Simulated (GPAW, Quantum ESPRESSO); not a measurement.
# Ni (Nickel, Fm-3m): the Ni K absorption edge, part 3 of 4

Do two independent programs agree on the Ni K edge of Ni (Nickel, Fm-3m)? The same cell and functional are run with XSpectra and with GPAW.

Quantum ESPRESSO 7.5 and GPAW 26.7.0; core-hole supercells, plane-wave PAW PBE.

So far. Step 7 (Spectrum with XCH, Ni atom 1 (Quantum ESPRESSO)): The total-energy difference is 8361.59 eV. One term is added: -28.90 eV, since the hole is spin-paired here and a spin-polarised one costs that much less in the free atom (computed apart). The photon energy is then 8332.69 eV. The tabulated edge of the element is 8333 eV. The functional leaves an error of a few eV in such absolute values.

## (10) Spectrum without a core hole, Ni atom 1 (GPAW)

Level of this step: X-ray absorption from dipole matrix elements to empty bands, plane-wave PAW PBE (GPAW).

Without a hole the spectrum is the empty density of states of the right symmetry on the absorber, weighted by matrix elements. It needs only the small cell and serves as the baseline. The data set with a hole of occupation 0 only carries the core orbital.

Contents of xas.py:

```python
import numpy as np
from ase import Atoms
from ase.parallel import parprint, paropen
from gpaw import GPAW, PW, FermiDirac, Mixer, MixerDif, setup_paths
from gpaw.test import gen
setup_paths.insert(0, '.')
gen('Ni', name='nch1s', xcname='PBE', corehole=(1, 0, 0), write_xml=True)
from gpaw.mpi import world
world.barrier()

atoms = Atoms('Ni',
    cell=[[0, 1.761935, 1.761935],
     [1.761935, 0, 1.761935],
     [1.761935, 1.761935, 0]],
    scaled_positions=[[0, 0, 0]],
    magmoms=[2.0],
    pbc=True)
atoms.calc = calc = GPAW(legacy_gpaw=True, mode=PW(500), xc='PBE', setups={0: 'nch1s'},
    kpts={'size': (16, 16, 16), 'gamma': True}, occupations=FermiDirac(0.1),
    charge=0, mixer=MixerDif(0.05, 8, 50), maxiter=150,
    convergence={'density': 0.0001}, txt='scf.txt')
energy = atoms.get_potential_energy() + calc.get_reference_energy()
ef = calc.get_fermi_level()
out = dict(energy=energy, fermi=ef, forces=atoms.get_forces().tolist(), magmoms=atoms.get_magnetic_moments().tolist())
parprint(f'all-electron energy {energy:.4f} eV, Fermi level {ef:.4f} eV')
ev = np.array([[calc.get_eigenvalues(k, s) for k in range(len(calc.get_ibz_k_points()))] for s in range(calc.get_number_of_spins())])
out['homo'], out['lumo'], out['counts'] = ev[ev < ef].max(), ev[ev > ef].min(), sorted(set((ev < ef).sum((0, 2)).tolist()))
out['filled'] = (ev[:, 0] < ef).sum(1).tolist()

from ase.units import Ha
from gpaw.xas import dipole_matrix_elements
nb = int(calc.get_number_of_electrons() / 2) + 15
top = nb
nscf = calc.fixed_density(kpts={'size': (10, 10, 10), 'gamma': True},
    convergence={'eigenstates': 1.0}, txt='nscf.txt')
nscf.diagonalize_full_hamiltonian(nbands=nb)
cell = atoms.cell.array
ops = [cell.T @ U.T @ np.linalg.inv(cell.T) for U in nscf.wfs.kd.symmetry.op_scc]
E = np.arange(-25, 34, 0.1)
fwhm = np.interp(E, [4, 25], [1.44, 3.5])
Y, X, zero, highest = 0, 0, 1e9, 1e9
for spin in range(nscf.get_number_of_spins()):
    wfs = nscf.wfs
    A = dipole_matrix_elements(wfs.setups[0])
    eps = np.zeros((wfs.kd.nibzkpts, nb))
    d = np.zeros((3, A.shape[1], wfs.kd.nibzkpts, nb), complex)
    for kpt in wfs.kpt_u:
        if kpt.s == spin and 0 in kpt.P_ani:
            eps[kpt.k] = kpt.eps_n * Ha
            d[:, :, kpt.k] = (kpt.weight * wfs.nspins / 2) ** 0.5 * np.inner(A, kpt.P_ani[0])
    world.sum(eps)
    world.sum(d)
    T = np.einsum('amkn,bmkn->abkn', d, d.conj()).real
    T = sum(np.einsum('ai,ijkn,bj->abkn', R, T, R) for R in ops) / len(ops)
    empty = eps > ef
    zero, highest = min(zero, eps[empty].min()), min(highest, eps[:, top - 1].min())
    lines = [(eps, T, empty)] if spin == 0 else lines + [(eps, T, empty)]
for eps, T, empty in lines:
    f = np.einsum('aakn->akn', T).reshape(3, -1)
    x = eps.ravel() - zero
    w = np.interp(x, E, fwhm) / 2.35482
    g = np.exp(-0.5 * ((E[:, None] - x) / w) ** 2) / (w * (2 * np.pi) ** 0.5)
    Y = Y + (f * empty.ravel()) @ g.T
    X = X + (f * ~empty.ravel()) @ g.T
out.update(E=E.round(2).tolist(), xas=Y.tolist(), xes=X.tolist(), zero=zero, valid=highest - zero, nk=len(eps), nb=nb)
for i in range(0, len(E), 10):
    parprint(f'{E[i]:7.2f}', *(f'{v:10.3e}' for v in Y[:, i]))
import json
with paropen('out.json', 'w') as f:
    json.dump(out, f)
```

Launch:

```console
OMP_NUM_THREADS=1 mpirun -n 4 gpaw python xas.py
```

Numbers of over 12 decimals in the logs are rounded to 6 here.

The log of the run:

```text
Input parameters:
  convergence: {density: 0.0001}
  kpts: {gamma: True,
         size: (16, 16, 16)}
  maxiter: 150
  mixer: {backend: pulay,
          beta: 0.05,
          method: difference,
          nmaxold: 8,
          weight: 50}
  mode: {ecut: 500.0,
         name: pw}
  occupations: {fixmagmom: False,
                name: fermi-dirac,
                width: 0.1}
  setups: {0: nch1s}
  xc: PBE

[...]
4s:      -0.207324    -0.207563
3p:      -2.623679    -2.624413
3d:      -0.326137    -0.326889
*f:                    0.070702
-------------------------------
all-electron energy -41375.2819 eV, Fermi level 8.4937 eV
 -25.00 4.986e-254 4.986e-254 4.986e-254
 -24.00 2.884e-244 2.884e-244 2.884e-244
 -23.00 1.066e-234 1.066e-234 1.066e-234
 -22.00 2.524e-225 2.524e-225 2.524e-225
[...]
32.00  2.783e-07  2.783e-07  2.783e-07
  33.00  2.825e-07  2.825e-07  2.825e-07
[key lines of the parts left out:]
Converged after 11 iterations.
Dipole moment: (-0.000000, 0.000000, 0.000000) |e|*Ang
Free energy:     -7.309219
Fermi level: 8.49368
```

The Ni K spectrum, Ni atom 1, no core hole (energy from the lowest empty level; intensity scaled to a mean of 1 over the first 20 eV):

| E (eV) | intensity |
| --- | --- |
| -2.0 | 0.00 |
| -0.5 | 0.06 |
| 1.0 | 0.50 |
| 2.5 | 0.77 |
| 4.0 | 0.79 |
| 5.5 | 0.49 |
| 7.0 | 0.75 |
| 8.5 | 0.70 |
| 10.0 | 0.92 |
| 11.5 | 0.98 |
| 13.0 | 1.35 |
| 14.5 | 1.58 |
| 16.0 | 1.63 |
| 17.5 | 1.44 |
| 19.0 | 1.24 |
| 20.5 | 1.08 |
| 22.0 | 1.19 |
| 23.5 | 1.44 |
| 25.0 | 1.52 |
| 26.5 | 1.27 |
| 28.0 | 1.22 |
| 29.5 | 1.27 |
| 31.0 | 1.01 |

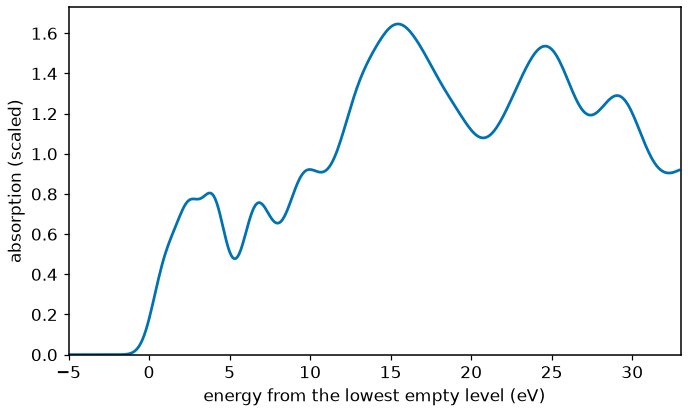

The Ni K edge, Ni atom 1, no core hole: main maxima at 15.5, 24.6 and 29.1 eV.

Main maxima below 30 eV (height): 3.8 eV (0.80), 6.8 eV (0.76), 15.5 eV (1.65), 24.6 eV (1.54) and 29.1 eV (1.29). 

The same matrix elements for filled bands give the Ni K emission of Ni atom 1 (ground-state approximation; energy from the lowest empty level, largest value 1):

| E (eV) | emission |
| --- | --- |
| -24.0 | 0.00 |
| -22.5 | 0.00 |
| -21.0 | 0.00 |
| -19.5 | 0.00 |
| -18.0 | 0.00 |
| -16.5 | 0.00 |
| -15.0 | 0.00 |
| -13.5 | 0.00 |
| -12.0 | 0.00 |
| -10.5 | 0.00 |
| -9.0 | 0.01 |
| -7.5 | 0.09 |
| -6.0 | 0.26 |
| -4.5 | 0.57 |
| -3.0 | 0.94 |
| -1.5 | 0.71 |
| 0.0 | 0.17 |
| 1.5 | 0.00 |
| 3.0 | 0.00 |

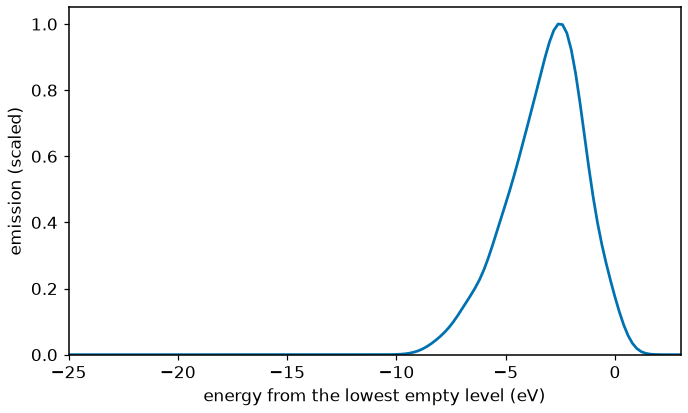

X-ray emission from the filled bands.

Emission maxima: -2.6 eV (1.00).

## (11) Reference energy of the supercell (GPAW)

Total energies of two programs can't be mixed, so the cell and mesh of GPAW's hole run get a reference energy of their own.

Contents of scf.py:

```python
import numpy as np
from ase import Atoms
from ase.parallel import parprint, paropen
from gpaw import GPAW, PW, FermiDirac, Mixer, MixerDif, setup_paths
from gpaw.test import gen
setup_paths.insert(0, '.')
gen('Ni', name='nch1s', xcname='PBE', corehole=(1, 0, 0), write_xml=True)
from gpaw.mpi import world
world.barrier()

atoms = Atoms('Ni13',
    cell=[[-1.761935, 5.285805, 0],
     [0, -1.761935, 5.285805],
     [5.285805, 0, -1.761935]],
    scaled_positions=[[0, 0, 0],
     [0.38461538, 0.15384615, 0.46153846],
     [0.15384615, 0.46153846, 0.38461538],
     [0.46153846, 0.38461538, 0.15384615],
     [0.76923077, 0.30769231, 0.92307692],
     [0.53846154, 0.61538462, 0.84615385],
     [0.30769231, 0.92307692, 0.76923077],
     [0.84615385, 0.53846154, 0.61538462],
     [0.61538462, 0.84615385, 0.53846154],
     [0.92307692, 0.76923077, 0.30769231],
     [0.07692308, 0.23076923, 0.69230769],
     [0.69230769, 0.07692308, 0.23076923],
     [0.23076923, 0.69230769, 0.07692308]],
    magmoms=[2.0, 2.0, 2.0, 2.0, 2.0, 2.0, 2.0, 2.0, 2.0, 2.0, 2.0, 2.0, 2.0],
    pbc=True)
atoms.calc = calc = GPAW(legacy_gpaw=True, mode=PW(500), xc='PBE', setups={0: 'nch1s'},
    kpts={'size': (4, 4, 4), 'gamma': True}, occupations=FermiDirac(0.1),
    charge=0, mixer=MixerDif(0.05, 8, 50), maxiter=150,
    convergence={'density': 0.0001}, txt='scf.txt')
energy = atoms.get_potential_energy() + calc.get_reference_energy()
ef = calc.get_fermi_level()
out = dict(energy=energy, fermi=ef, forces=atoms.get_forces().tolist(), magmoms=atoms.get_magnetic_moments().tolist())
parprint(f'all-electron energy {energy:.4f} eV, Fermi level {ef:.4f} eV')
ev = np.array([[calc.get_eigenvalues(k, s) for k in range(len(calc.get_ibz_k_points()))] for s in range(calc.get_number_of_spins())])
out['homo'], out['lumo'], out['counts'] = ev[ev < ef].max(), ev[ev > ef].min(), sorted(set((ev < ef).sum((0, 2)).tolist()))
out['filled'] = (ev[:, 0] < ef).sum(1).tolist()
import json
with paropen('out.json', 'w') as f:
    json.dump(out, f)
```

Launch:

```console
OMP_NUM_THREADS=1 mpirun -n 4 gpaw python scf.py
```

The log of the run:

```text
Input parameters:
  convergence: {density: 0.0001}
  kpts: {gamma: True,
         size: (4, 4, 4)}
  maxiter: 150
  mixer: {backend: pulay,
          beta: 0.05,
          method: difference,
          nmaxold: 8,
          weight: 50}
  mode: {ecut: 500.0,
         name: pw}
  occupations: {fixmagmom: False,
                name: fermi-dirac,
                width: 0.1}
  setups: {0: nch1s}
  xc: PBE

Initialize ...

[...]
*s    :     0.792676
3p(6) :    -2.623679     0.051383
4p(0) :    -0.045048     1.003472
3d(8) :    -0.326137     0.224367
*d    :     0.673863
--------------------------------

Diagonalizing with gridspacing h=0.050

state   all-electron     PAW
-------------------------------
4s:      -0.207324    -0.207563
3p:      -2.623679    -2.624413
3d:      -0.326137    -0.326889
*f:                    0.070702
-------------------------------
all-electron energy -537878.6652 eV, Fermi level 8.4900 eV
[key lines of the parts left out:]
Converged after 18 iterations.
Dipole moment: (-0.000000, 0.000000, -0.000000) |e|*Ang
Free energy:    -95.026603
Fermi level: 8.48998
```

Reference energy: -537878.665 eV with the cores included.

[end of part 3 of 4]

[Banner, clock and machine lines of the logs are left out without a mark of their own.]

[Logs are printed without paths, hosts, clocks, repeated set-up lines and the standing remarks that a program may print on its own settings, such as how far it seeks lower states.]

[Hosts, paths, dates, database ids (printed as entryN), source tags and the programs' standing remarks are cut or masked in the printed files.]

[Lists of maxima count a maximum above −3 eV only where it reaches 4 % of the highest in the window and stands out from its surroundings by 2 % of it (1.5 % where it reaches 55 %); shoulders and weaker maxima are passed over, and of the rest the first, up to two pre-edge ones and the few strongest are named.]
